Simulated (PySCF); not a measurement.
NMR shielding calculation, with input and output: C3H11B3O

The run: NMR shielding calculation of C3H11B3O, SMILES BOBBC(C)C. Method and program: GIAO PBE0/pcSseg-1 NMR shielding, non-relativistic, gas phase (PySCF 2.14.0).

The geometry comes from this level: GFN2-xTB. Figures and captions count atoms from 1; the log counts them from 0 in places.

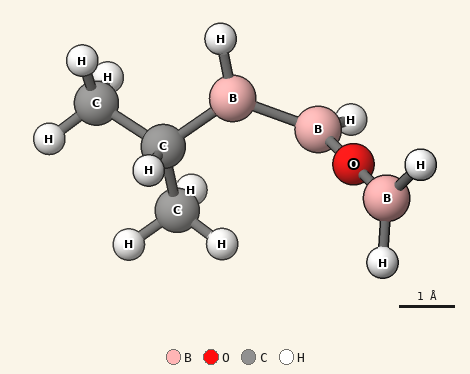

*The input geometry (ball-and-stick view, seen at a tilt).*

Bond lengths as drawn: B–B 1.67 Å, B–C 1.59 Å, B–H 1.18 to 1.19 Å, B–O 1.29 to 1.30 Å, C–C 1.53 Å and C–H 1.09 to 1.10 Å.

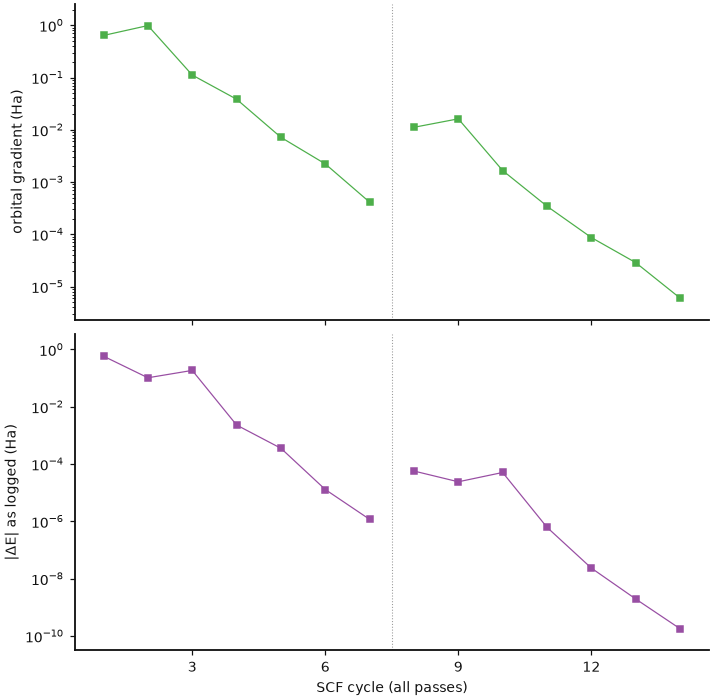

*Convergence of the self-consistent field: orbital gradient and size of the energy change against the SCF cycle. The dotted line marks the change from a coarse to the final integration grid.*

The first 7 cycles use a coarse grid, the final grid takes over at cycle 8, and the field converges after 14 cycles in all.

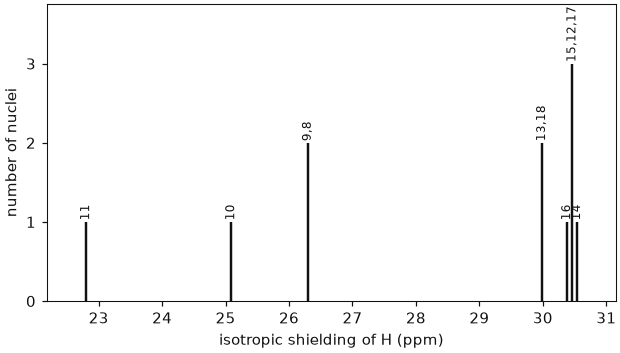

*Isotropic shieldings of the hydrogen nuclei in this fixed geometry, labelled by atom number; shielding grows to the right, so chemical shift grows to the left.*

The least shielded is H11 (22.8 ppm), the most shielded H14 (30.5 ppm).

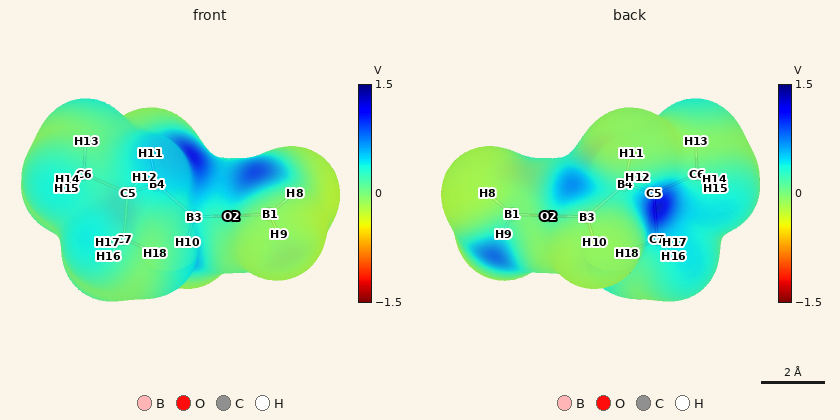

*The molecular electrostatic potential painted on the density surface at 0.001 e/bohr³, seen at a tilt and from behind; red is negative and blue positive.*

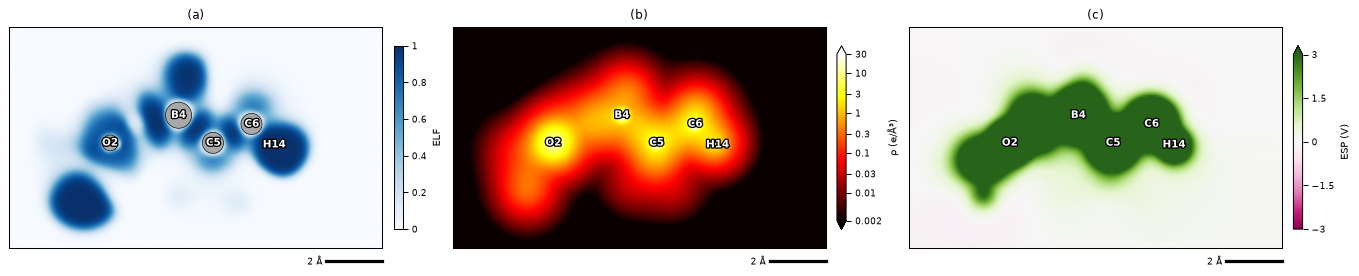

*(a) ELF; (b) electron density; (c) electrostatic potential on the plane of atoms C5, C6 and H14. Grey discs, where drawn, cover atomic cores.*

Atoms in the plane: O, B, C and H. C–B (1.59 Å): ρ is about 1.4 e/Å³ halfway; the ELF peaks at about 0.95 between the atoms, which marks localised, shared-pair bonding. The potential has no marked negative region in this plane.

These pictures come from the run below.

Input
```
{"job": {"kind": "nmr", "xc": "PBE0", "basis": "pcSseg-1"}, "charge": 0, "multiplicity": 1}
B      3.450276    -0.992138     0.584906
O      2.454619    -0.751768    -0.203546
B      1.439943    -0.471861    -0.973087
B      0.333143     0.746402    -0.680047
C     -0.972384     0.531715     0.193558
C     -2.157317     1.432138    -0.180954
C     -1.450767    -0.920705     0.313735
H      4.479492    -0.437295     0.412269
H      3.322935    -1.765552     1.469889
H      1.331421    -1.146455    -1.952248
H      0.484702     1.826927    -1.117397
H     -0.644029     0.843547     1.199333
H     -1.864562     2.478994    -0.182734
H     -2.978779     1.305878     0.523351
H     -2.520894     1.178961    -1.174421
H     -1.799806    -1.280841    -0.651526
H     -2.274101    -1.003326     1.022565
H     -0.642653    -1.568303     0.644736
```

The first line tells a small driver script what to run in PySCF; the rest is the geometry in Å.

Launched with:
```bash
OMP_NUM_THREADS=1 python <driver script> task.json out
```

Output
```
coarse grid: 14424 points
cycle   1  E = -270.2285564740  dE =  5.827e-01  |g| = 6.383e-01  |ddm| = 3.500e+00
cycle   2  E = -270.1256285769  dE =  1.029e-01  |g| = 9.862e-01  |ddm| = 1.042e+00
cycle   3  E = -270.3115612037  dE = -1.859e-01  |g| = 1.116e-01  |ddm| = 6.459e-01
cycle   4  E = -270.3138682296  dE = -2.307e-03  |g| = 3.849e-02  |ddm| = 1.002e-01
cycle   5  E = -270.3142240013  dE = -3.558e-04  |g| = 7.180e-03  |ddm| = 3.679e-02
cycle   6  E = -270.3142369465  dE = -1.295e-05  |g| = 2.228e-03  |ddm| = 8.826e-03
cycle   7  E = -270.3142381230  dE = -1.176e-06  |g| = 4.129e-04  |ddm| = 1.850e-03
final grid: 137552 points
cycle   8  E = -270.3650071381  dE = -5.712e-05  |g| = 1.117e-02  |ddm| = 2.977e-02
cycle   9  E = -270.3649830678  dE =  2.407e-05  |g| = 1.622e-02  |ddm| = 1.739e-02
cycle  10  E = -270.3650339462  dE = -5.088e-05  |g| = 1.663e-03  |ddm| = 1.010e-02
cycle  11  E = -270.3650345671  dE = -6.209e-07  |g| = 3.454e-04  |ddm| = 1.600e-03
cycle  12  E = -270.3650345905  dE = -2.341e-08  |g| = 8.701e-05  |ddm| = 3.312e-04
cycle  13  E = -270.3650345924  dE = -1.956e-09  |g| = 2.885e-05  |ddm| = 1.054e-04
cycle  14  E = -270.3650345926  dE = -1.792e-10  |g| = 6.049e-06  |ddm| = 2.261e-05
converged SCF energy = -270.3650345926

GIAO shielding tensors (ppm)
atom      isotropic    diamagn.    paramagn.     s11        s22        s33       span
  0 B       61.619     195.136    -133.517     17.698     55.976    111.184     93.486
  1 O       -5.387     388.756    -394.143   -194.977     74.790    104.028    299.005
  2 B       45.995     197.123    -151.128    -28.836     56.179    110.643    139.480
  3 B       -0.773     196.460    -197.233    -85.892    -34.732    118.306    204.198
  4 C      146.998     250.205    -103.207    117.161    148.415    175.419     58.258
  5 C      162.485     246.031     -83.546    136.911    165.082    185.461     48.550
  6 C      162.969     249.276     -86.307    141.194    163.910    183.802     42.608
  7 H       26.303      28.939      -2.635     25.703     26.391     26.816      1.114
  8 H       26.285      30.847      -4.561     25.574     26.047     27.236      1.661
  9 H       25.086      29.153      -4.067     21.840     25.478     27.940      6.099
 10 H       22.799      31.806      -9.007     12.766     26.843     28.788     16.023
 11 H       30.461      33.504      -3.043     24.498     31.090     35.795     11.297
 12 H       29.968      29.561       0.407     26.044     27.340     36.520     10.475
 13 H       30.536      29.392       1.144     26.462     29.149     35.997      9.535
 14 H       30.457      29.797       0.660     27.162     28.575     35.633      8.472
 15 H       30.380      31.794      -1.414     27.474     28.393     35.271      7.797
 16 H       30.473      31.128      -0.655     26.453     28.996     35.969      9.515
 17 H       30.001      32.719      -2.718     25.935     27.914     36.155     10.219
```

Results in brief

- outcome: converged
- total energy: −270.365035 hartree
- HOMO: −7.58 eV
- LUMO: −1.43 eV
- dipole moment: 0.82 D
- isotropic shielding, B: −0.8 to 61.6 ppm
- isotropic shielding, O: −5.4 ppm
- isotropic shielding, C: 147.0 to 163.0 ppm
- isotropic shielding, H: 22.8 to 30.5 ppm
- hardware: 1 CPU thread, shared host
- wall time: 56 s
- peak memory: 0.78 GiB

Hardware: one thread of Arm Neoverse N1. The machine was shared with other jobs.
